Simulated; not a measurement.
# Run report: BNH₄OF₂, nudged elastic band (part 1 of 2)

BNH₄OF₂, computed with RHF/def2-SVP.

It belongs to a series of runs on one base structure; here: band between the two ends. Figures and captions count atoms from 1; the log counts them from 0 in places.

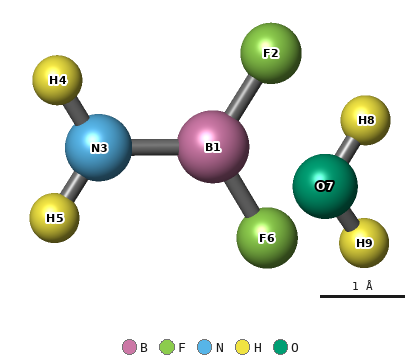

The input geometry (ball-and-stick view, seen at a tilt; atoms are numbered from 1 in the order of the input). Bond lengths as drawn: B–F 1.32 Å, B–N 1.39 Å, H–N 1.00 Å and H–O 0.95 Å.

### Summary

| quantity | value |
| --- | --- |
| outcome | converged |
| highest image above the start | 1.853 eV |
| highest image above the end | 1.618 eV |
| hardware | 1 thread of Arm Neoverse V1, 24 GiB of memory available, shared host |
| wall time | 9.4 min |
| peak memory | 0.17 GiB |

### Notes

Whether the highest image is a saddle point, and of what order, was not checked.

### The input
```yaml
crystal:
  periodic: [false, false, false]
  atoms:
    - { symbol: B, position_ang: [0.241883, -0.273414, -0.075433] }
    - { symbol: F, position_ang: [0.390001, -0.783819, 1.136255] }
    - { symbol: "N", position_ang: [1.272429, -0.303893, -1.005767] }
    - { symbol: H, position_ang: [2.191686, -0.610825, -0.769405] }
    - { symbol: H, position_ang: [1.184841, 0.111329, -1.908555] }
    - { symbol: F, position_ang: [-0.95949, 0.183025, -0.38985] }
    - { symbol: O, position_ang: [0.330523, 2.133952, 1.373056] }
    - { symbol: H, position_ang: [0.332615, 1.603523, 2.156401] }
    - { symbol: H, position_ang: [-0.58229, 2.236723, 1.146698] }
basis:
  gaussian: { orbitals: def2-SVP }
hamiltonian:
  xc: hf
neb:
  order_check: false
  images: 7
  f_tol: 0.05
  max_iterations: 60
  final_atoms:
    - { symbol: B, position_ang: [0.43027702, 0.11222381, -0.27788322] }
    - { symbol: F, position_ang: [-1.38007201, 1.3141749, 2.83689888] }
    - { symbol: "N", position_ang: [1.49092326, 0.00805356, -1.18477723] }
    - { symbol: H, position_ang: [1.4535914, -0.63394945, -1.94900309] }
    - { symbol: H, position_ang: [2.33450461, 0.5382697, -1.1404402] }
    - { symbol: F, position_ang: [-0.63883995, -0.64850682, -0.4344156] }
    - { symbol: O, position_ang: [0.40622788, 0.96025545, 0.79033484] }
    - { symbol: H, position_ang: [1.16310724, 1.51150531, 0.90813568] }
    - { symbol: H, position_ang: [-0.85752144, 1.13457455, 2.11454994] }
  initial_path:
    images:
      - { positions_ang: [[0.241883, -0.273414, -0.075433], [0.390001, -0.783819, 1.136255], [1.272429, -0.303893, -1.005767], [2.191686, -0.610825, -0.769405], [1.184841, 0.111329, -1.908555], [-0.95949, 0.183025, -0.38985], [0.330523, 2.133952, 1.373056], [0.332615, 1.603523, 2.156401], [-0.58229, 2.236723, 1.146698]] }
      - { positions_ang: [[0.18303093, -0.21115451, -0.04256293], [0.32674162, -0.57830052, 1.282132], [1.27508285, -0.22885689, -0.96002042], [2.08495495, -0.68625444, -0.84682929], [1.3072247, 0.31328516, -1.72328308], [-1.01556485, 0.11440709, -0.42002897], [0.26296521, 2.00482132, 1.16260621], [0.38166392, 1.62642688, 1.97297283], [-0.40390133, 1.94222691, 1.23841365]] }
      - { positions_ang: [[0.12417885, -0.14889502, -0.00969286], [0.26348224, -0.37278205, 1.42800901], [1.2777367, -0.15382078, -0.91427384], [1.9782239, -0.76168387, -0.92425358], [1.4296084, 0.51524131, -1.53801117], [-1.07163971, 0.04578918, -0.45020793], [0.19540742, 1.87569065, 0.95215642], [0.43071285, 1.64933076, 1.78954466], [-0.22551267, 1.64773082, 1.33012929]] }
      - { positions_ang: [[0.06532678, -0.08663554, 0.02317721], [0.20022285, -0.16726357, 1.57388601], [1.28039056, -0.07878468, -0.86852727], [1.87149286, -0.83711331, -1.00167787], [1.55199211, 0.71719747, -1.35273925], [-1.12771456, -0.02282873, -0.4803869], [0.12784964, 1.74655997, 0.74170664], [0.47976177, 1.67223465, 1.60611648], [-0.047124, 1.35323473, 1.42184494]] }
      - { positions_ang: [[0.00647471, -0.02437605, 0.05604728], [0.13696347, 0.03825491, 1.71976302], [1.28304441, -0.00374857, -0.82278069], [1.76476181, -0.91254275, -1.07910216], [1.67437581, 0.91915363, -1.16746733], [-1.18378942, -0.09144664, -0.51056587], [0.06029185, 1.6174293, 0.53125685], [0.5288107, 1.69513853, 1.42268831], [0.13126466, 1.05873864, 1.51356058]] }
      - { positions_ang: [[0.11242529, 0.00977392, -0.02743534], [-0.2422954, 0.3572349, 1.99904698], [1.33501412, -0.00079804, -0.91327982], [1.68696921, -0.84289442, -1.29657739], [1.83940801, 0.82393265, -1.16071055], [-1.04755205, -0.23071169, -0.4915283], [0.14677586, 1.45313584, 0.59602635], [0.68738483, 1.64923022, 1.29405015], [-0.11593186, 1.07769762, 1.66380792]] }
      - { positions_ang: [[0.21837586, 0.04392388, -0.11091797], [-0.62155427, 0.6762149, 2.27833095], [1.38698383, 0.00215249, -1.00377896], [1.6091766, -0.7732461, -1.51405262], [2.00444021, 0.72871166, -1.15395376], [-0.91131468, -0.36997673, -0.47249073], [0.23325986, 1.28884238, 0.66079584], [0.84595897, 1.60332192, 1.165412], [-0.36312839, 1.09665659, 1.81405526]] }
      - { positions_ang: [[0.32432644, 0.07807385, -0.1944006], [-1.00081314, 0.9951949, 2.55761491], [1.43895354, 0.00510303, -1.09427809], [1.531384, -0.70359778, -1.73152785], [2.16947241, 0.63349068, -1.14719698], [-0.77507732, -0.50924178, -0.45345317], [0.31974387, 1.12454891, 0.72556534], [1.0045331, 1.55741361, 1.03677384], [-0.61032491, 1.11561557, 1.9643026]] }
      - { positions_ang: [[0.43027702, 0.11222381, -0.27788322], [-1.38007201, 1.3141749, 2.83689888], [1.49092326, 0.00805356, -1.18477723], [1.4535914, -0.63394945, -1.94900309], [2.33450461, 0.5382697, -1.1404402], [-0.63883995, -0.64850682, -0.4344156], [0.40622788, 0.96025545, 0.79033484], [1.16310724, 1.51150531, 0.90813568], [-0.85752144, 1.13457455, 2.11454994]] }
```

Launch command:
```bash
dft run input.yaml --threads 1 --pin off --max-ram 2048MiB --backend cpu --events-out ev --progress --plain --runs-dir out
```

### Log
```
Engine: dft, aarch64-unknown-linux-gnu
Functional definition: HF
  exchange = exact_x
  correlation = 0
964 factors; integrals over basis functions are off by at most 5.5e-4 eV
mean field evaluation 1: about -9658.7787 eV, gradient 4.7e1 eV
mean field evaluation 2: about -9658.9368 eV, gradient 4.7e1 eV
mean field evaluation 4: about -9662.9638 eV, gradient 2.7e0 eV
mean field evaluation 8: about -9663.0010 eV, gradient 2.3e-1 eV
mean field -9663.00118120 eV, -355.1087435918 hartree, gradient 4.4e-5 eV, S^2 0.000000; 0 other end points of the search recorded, 0 dependent functions left out
the calculation of the forces begins
reference -9663.00118120 eV, -355.1087435918 hartree; 21, 21 occupied and 69, 69 virtual orbitals, 964 factors
960 factors; integrals over basis functions are off by at most 9.7e-4 eV
mean field evaluation 16: about -9662.7279 eV, gradient 2.8e0 eV
mean field -9662.76610682 eV, -355.1001047674 hartree, gradient 4.8e-5 eV, S^2 0.000000; 0 other end points of the search recorded, 0 dependent functions left out
[... from here on the field's lines of each further geometry are left out, up to the last ...]
NEB iter   1: max|band force component| = 6.217e1 eV/Å  barrier→ = 12.4977 eV  barrier← = 12.2627 eV  Δτ_max = 0.2000 Å  (323 SCF iters)
NEB iter   2: max|band force component| = 1.022e1 eV/Å  barrier→ = 4.3621 eV  barrier← = 4.1270 eV  Δτ_max = 0.2000 Å  (281 SCF iters)
NEB iter   3: max|band force component| = 6.986e0 eV/Å  barrier→ = 3.1470 eV  barrier← = 2.9120 eV  Δτ_max = 0.2000 Å  (246 SCF iters)
NEB iter   4: max|band force component| = 2.952e0 eV/Å  barrier→ = 2.3277 eV  barrier← = 2.0926 eV  Δτ_max = 0.2000 Å  (251 SCF iters)
NEB iter   5: max|band force component| = 2.897e0 eV/Å  barrier→ = 2.1914 eV  barrier← = 1.9563 eV  Δτ_max = 0.1001 Å  (244 SCF iters)
NEB iter   6: max|band force component| = 2.273e0 eV/Å  barrier→ = 2.0829 eV  barrier← = 1.8478 eV  Δτ_max = 0.1009 Å  (246 SCF iters)
NEB iter   7: max|band force component| = 5.855e-1 eV/Å  barrier→ = 2.0324 eV  barrier← = 1.7974 eV  Δτ_max = 0.1602 Å  (247 SCF iters)
NEB iter   8: max|band force component| = 6.261e-1 eV/Å  barrier→ = 2.0181 eV  barrier← = 1.7830 eV  Δτ_max = 0.0813 Å  (249 SCF iters)
NEB iter   9: max|band force component| = 7.344e-1 eV/Å  barrier→ = 1.9897 eV  barrier← = 1.7546 eV  CI = image 4  Δτ_max = 0.0815 Å  (250 SCF iters)
NEB iter  10: max|band force component| = 2.701e-1 eV/Å  barrier→ = 2.0329 eV  barrier← = 1.7978 eV  CI = image 4  Δτ_max = 0.1607 Å  (251 SCF iters)
NEB iter  11: max|band force component| = 4.092e-1 eV/Å  barrier→ = 2.0318 eV  barrier← = 1.7967 eV  CI = image 4  Δτ_max = 0.0806 Å  (253 SCF iters)
NEB iter  12: max|band force component| = 4.166e-1 eV/Å  barrier→ = 2.0312 eV  barrier← = 1.7962 eV  CI = image 4  Δτ_max = 0.0410 Å  (255 SCF iters)
NEB iter  13: max|band force component| = 2.685e-1 eV/Å  barrier→ = 2.0308 eV  barrier← = 1.7958 eV  CI = image 4  Δτ_max = 0.0411 Å  (258 SCF iters)
NEB iter  14: max|band force component| = 1.151e-1 eV/Å  barrier→ = 2.0306 eV  barrier← = 1.7955 eV  CI = image 4  Δτ_max = 0.0372 Å  (257 SCF iters)
NEB iter  15: max|band force component| = 8.762e-2 eV/Å  barrier→ = 2.0301 eV  barrier← = 1.7951 eV  CI = image 4  Δτ_max = 0.0327 Å  (257 SCF iters)
NEB iter  16: max|band force component| = 6.549e-2 eV/Å  barrier→ = 2.0296 eV  barrier← = 1.7946 eV  CI = image 4  Δτ_max = 0.0248 Å  (259 SCF iters)
NEB iter  17: max|band force component| = 5.424e-2 eV/Å  barrier→ = 2.0290 eV  barrier← = 1.7939 eV  CI = image 4  Δτ_max = 0.0269 Å  (258 SCF iters)
NEB iter  18: max|band force component| = 5.373e-2 eV/Å  barrier→ = 2.0280 eV  barrier← = 1.7930 eV  CI = image 4  Δτ_max = 0.0292 Å  (258 SCF iters)
NEB iter  19: max|band force component| = 3.321e-2 eV/Å  barrier→ = 2.0270 eV  barrier← = 1.7919 eV  CI = image 4  Δτ_max = 0.0258 Å  (260 SCF iters)
NEB iter  20: max|band force component| = 6.170e-2 eV/Å  barrier→ = 2.0260 eV  barrier← = 1.7909 eV  CI = image 4  Δτ_max = 0.0350 Å  (38 SCF iters)
NEB iter  21: max|band force component| = 3.172e-2 eV/Å  barrier→ = 2.0249 eV  barrier← = 1.7898 eV  CI = image 4  Δτ_max = 0.0302 Å  (258 SCF iters)
NEB iter  22: max|band force component| = 5.286e-2 eV/Å  barrier→ = 2.0237 eV  barrier← = 1.7886 eV  CI = image 4  Δτ_max = 0.0392 Å  (37 SCF iters)
NEB iter  23: max|band force component| = 6.251e-2 eV/Å  barrier→ = 2.0223 eV  barrier← = 1.7873 eV  CI = image 4  Δτ_max = 0.0196 Å  (258 SCF iters)
NEB iter  24: max|band force component| = 3.897e-2 eV/Å  barrier→ = 2.0215 eV  barrier← = 1.7864 eV  CI = image 4  Δτ_max = 0.0196 Å  (260 SCF iters)
NEB iter  25: max|band force component| = 4.346e-2 eV/Å  barrier→ = 2.0206 eV  barrier← = 1.7855 eV  CI = image 4  Δτ_max = 0.0314 Å  (37 SCF iters)
NEB iter  26: max|band force component| = 1.029e-1 eV/Å  barrier→ = 2.0192 eV  barrier← = 1.7841 eV  CI = image 4  Δτ_max = 0.0393 Å  (37 SCF iters)
NEB iter  27: max|band force component| = 4.262e-2 eV/Å  barrier→ = 2.0175 eV  barrier← = 1.7825 eV  CI = image 4  Δτ_max = 0.0359 Å  (256 SCF iters)
NEB iter  28: max|band force component| = 1.055e-1 eV/Å  barrier→ = 2.0157 eV  barrier← = 1.7806 eV  CI = image 4  Δτ_max = 0.0628 Å  (36 SCF iters)
NEB iter  29: max|band force component| = 4.983e-2 eV/Å  barrier→ = 2.0135 eV  barrier← = 1.7784 eV  CI = image 4  Δτ_max = 0.0470 Å  (255 SCF iters)
NEB iter  30: max|band force component| = 1.016e-1 eV/Å  barrier→ = 2.0106 eV  barrier← = 1.7755 eV  CI = image 4  Δτ_max = 0.0783 Å  (36 SCF iters)
NEB iter  31: max|band force component| = 8.056e-2 eV/Å  barrier→ = 2.0068 eV  barrier← = 1.7717 eV  CI = image 4  Δτ_max = 0.0638 Å  (255 SCF iters)
NEB iter  32: max|band force component| = 8.280e-2 eV/Å  barrier→ = 2.0013 eV  barrier← = 1.7662 eV  CI = image 4  Δτ_max = 0.0780 Å  (255 SCF iters)
NEB iter  33: max|band force component| = 1.099e-1 eV/Å  barrier→ = 1.9929 eV  barrier← = 1.7578 eV  CI = image 4  Δτ_max = 0.0783 Å  (255 SCF iters)
NEB iter  34: max|band force component| = 1.569e-1 eV/Å  barrier→ = 1.9820 eV  barrier← = 1.7469 eV  CI = image 4  Δτ_max = 0.0393 Å  (255 SCF iters)
NEB iter  35: max|band force component| = 2.854e-1 eV/Å  barrier→ = 1.9760 eV  barrier← = 1.7410 eV  CI = image 4  Δτ_max = 0.0196 Å  (256 SCF iters)
NEB iter  36: max|band force component| = 1.658e-1 eV/Å  barrier→ = 1.9727 eV  barrier← = 1.7376 eV  CI = image 4  Δτ_max = 0.0393 Å  (257 SCF iters)
NEB iter  37: max|band force component| = 1.833e-1 eV/Å  barrier→ = 1.9653 eV  barrier← = 1.7302 eV  CI = image 4  Δτ_max = 0.0393 Å  (256 SCF iters)
NEB iter  38: max|band force component| = 2.019e-1 eV/Å  barrier→ = 1.9572 eV  barrier← = 1.7221 eV  CI = image 4  Δτ_max = 0.0784 Å  (258 SCF iters)
NEB iter  39: max|band force component| = 2.438e-1 eV/Å  barrier→ = 1.9396 eV  barrier← = 1.7046 eV  CI = image 4  Δτ_max = 0.1558 Å  (255 SCF iters)
NEB iter  40: max|band force component| = 3.709e-1 eV/Å  barrier→ = 1.9033 eV  barrier← = 1.6682 eV  CI = image 4  Δτ_max = 0.1559 Å  (253 SCF iters)
NEB iter  41: max|band force component| = 4.811e-1 eV/Å  barrier→ = 1.8778 eV  barrier← = 1.6427 eV  CI = image 4  Δτ_max = 0.0785 Å  (251 SCF iters)
NEB iter  42: max|band force component| = 4.817e-1 eV/Å  barrier→ = 1.8728 eV  barrier← = 1.6378 eV  CI = image 4  Δτ_max = 0.0785 Å  (255 SCF iters)
NEB iter  43: max|band force component| = 4.481e-1 eV/Å  barrier→ = 1.8656 eV  barrier← = 1.6305 eV  CI = image 4  Δτ_max = 0.0792 Å  (253 SCF iters)
NEB iter  44: max|band force component| = 5.047e-1 eV/Å  barrier→ = 1.8571 eV  barrier← = 1.6221 eV  CI = image 4  Δτ_max = 0.0394 Å  (254 SCF iters)
NEB iter  45: max|band force component| = 3.423e-1 eV/Å  barrier→ = 1.8540 eV  barrier← = 1.6189 eV  CI = image 4  Δτ_max = 0.0394 Å  (256 SCF iters)
NEB iter  46: max|band force component| = 3.383e-1 eV/Å  barrier→ = 1.8535 eV  barrier← = 1.6184 eV  CI = image 4  Δτ_max = 0.0393 Å  (256 SCF iters)
NEB iter  47: max|band force component| = 2.854e-1 eV/Å  barrier→ = 1.8533 eV  barrier← = 1.6182 eV  CI = image 4  Δτ_max = 0.0787 Å  (256 SCF iters)
NEB iter  48: max|band force component| = 2.639e-1 eV/Å  barrier→ = 1.8532 eV  barrier← = 1.6181 eV  CI = image 4  Δτ_max = 0.1572 Å  (255 SCF iters)
NEB iter  49: max|band force component| = 3.178e-1 eV/Å  barrier→ = 1.8531 eV  barrier← = 1.6180 eV  CI = image 4  Δτ_max = 0.1570 Å  (253 SCF iters)
```
